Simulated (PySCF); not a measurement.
# C₃H₄F₄Si: what the fields show

Input

```
{"job": {"kind": "nmr", "xc": "PBE0", "basis": "pcSseg-1"}, "charge": 0, "multiplicity": 1}
F      0.077392     0.398046     1.668197
C      0.383174     0.086750     0.398201
Si     2.258739    -0.023187     0.074849
C     -0.599637    -0.100331    -0.475064
C     -2.055397     0.006596    -0.134970
F     -2.468422    -0.962701     0.700809
F     -2.380721     1.171806     0.444992
F     -2.819196    -0.095938    -1.234919
H      2.803705    -0.880785     1.122668
H      2.409554    -0.590362    -1.261823
H      2.773896     1.340447     0.168911
H     -0.381888    -0.351026    -1.497877
```

Launched as:

```sh
OMP_NUM_THREADS=1 python probes_run.py task.json out
```

Geometry: GFN2-xTB.

The calculation used PySCF, PBE0/pcSseg-1, SCF density, gas phase, non-relativistic.

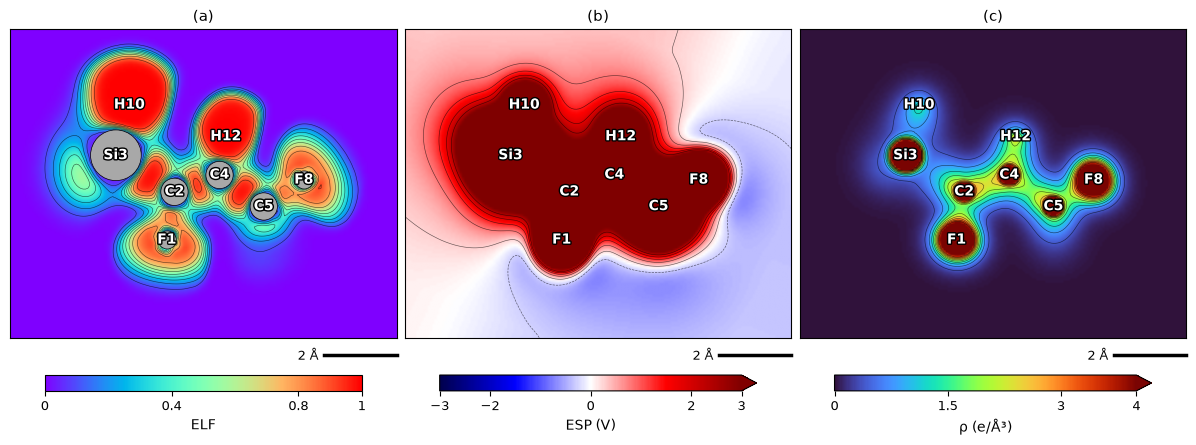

Figure 1. (a) electron localisation function; (b) electrostatic potential; (c) electron density on the plane of atoms F1, C2 and C4. Grey discs cover the atomic cores in the ELF map.

> Read the bonding off the picture.

The section cuts through F, C, Si and H sites.
C–C (1.33 Å): ρ is about 2.3 e/Å³ halfway; the ELF peaks at about 0.95 between the atoms: a multiple bond.
C–F (1.34 Å): ρ at the midpoint is about 2.3 e/Å³; the ELF peaks at about 0.85 between the atoms (a polar covalent bond).
C–Si (1.91 Å): the density is about 0.92 e/Å³ at the midpoint; the ELF peaks at about 1 between the atoms (a shared electron pair).
C–H (1.08 Å): ρ is about 2.1 e/Å³ halfway; the ELF climbs to about 1 towards the hydrogen, as it does in any bond to H (a covalent bond by its length).
C–C (1.50 Å): the density is about 1.8 e/Å³ at the midpoint; the ELF peaks at about 1 between the atoms (a covalent bond).
The ELF also peaks beside F1 and F8, away from the bonds: lone-pair regions.
In this plane, outside the dense part of the molecule, the potential is most negative (−0.7 V) near F1.

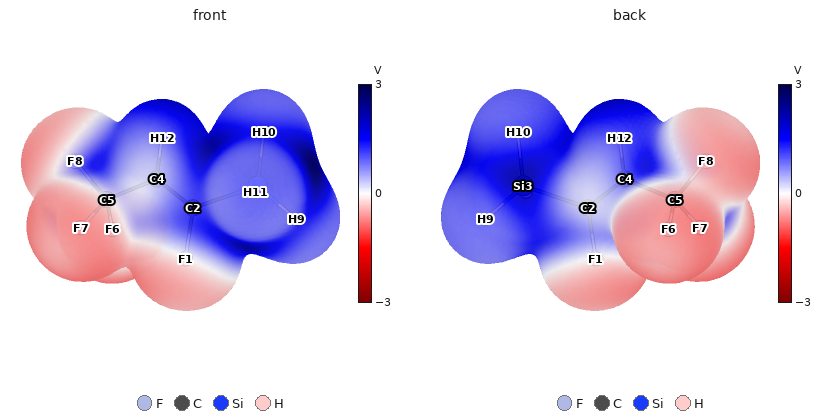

Figure 2. The electrostatic potential painted on the density surface at 0.004 e/bohr³, seen from the front and from behind; the colour scale runs from red (negative) to blue (positive).

> Describe the electrostatic potential map.

The most negative region (about −0.8 V) lies over F6 and F7, the most positive (about +2.7 V) over Si3.

> What dipole moment does the calculation give?

Its dipole moment is 3.68 D.

Cost: the PBE0/pcSseg-1 NMR shielding run behind this (12 atoms in its input) took 45 s of wall time on one thread of Arm Neoverse N1, with a peak memory of 0.73 GiB. The host was shared, so the time is rough.
